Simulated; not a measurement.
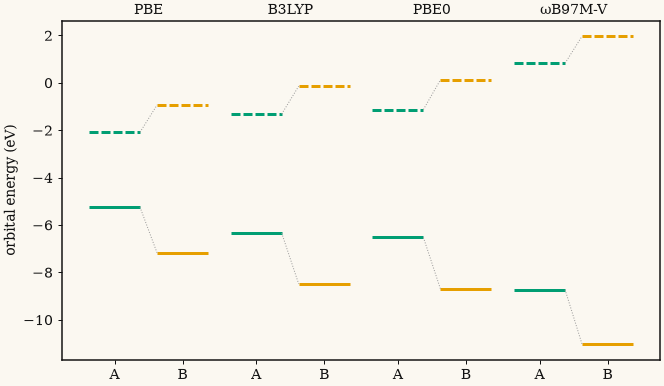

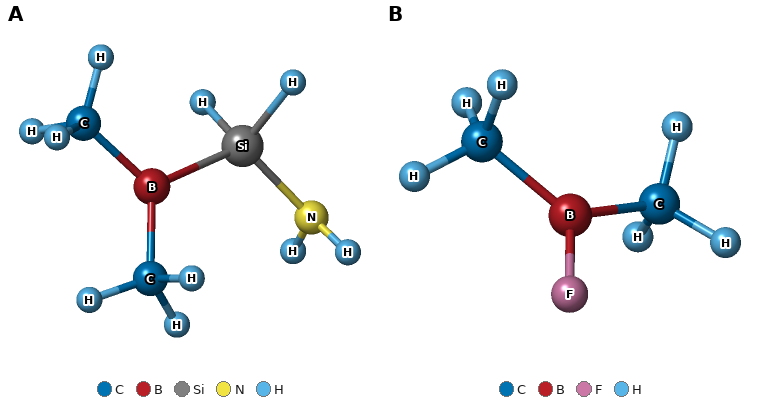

One change: A, C₂H₁₀BNSi (SMILES CB(C)[SiH2]N), becomes B, C₂H₆BF (SMILES CB(C)F). SiNH₄ (bound through Si) on B is replaced by F. HOMO (solid) and LUMO (dashed) computed in def2-TZVPP at PBE0-D4/def2-TZVP geometries, both minima by their frequencies, gas phase. Empty levels above zero depend strongly on the basis.

> What does the change do to HOMO and LUMO?

PBE: the HOMO falls by 1.92 eV, the LUMO rises by 1.15 eV, and the separation goes from 3.16 to 6.23 eV. B3LYP: the HOMO falls by 2.15 eV, the LUMO rises by 1.18 eV, and the separation goes from 5.03 to 8.35 eV. PBE0: the HOMO falls by 2.17 eV, the LUMO rises by 1.25 eV, and the separation goes from 5.40 to 8.82 eV. ωB97M-V: the HOMO falls by 2.30 eV, the LUMO rises by 1.14 eV, and the separation goes from 9.56 to 13.01 eV.

> Do the functionals agree on the effect?

They agree on the direction for both levels; the HOMO shift lies between −2.30 and −1.92 eV and the LUMO shift between 1.14 and 1.25 eV, while the separations themselves differ by up to 6.8 eV between functionals.

Known limits of this run: one conformer of each flexible molecule.
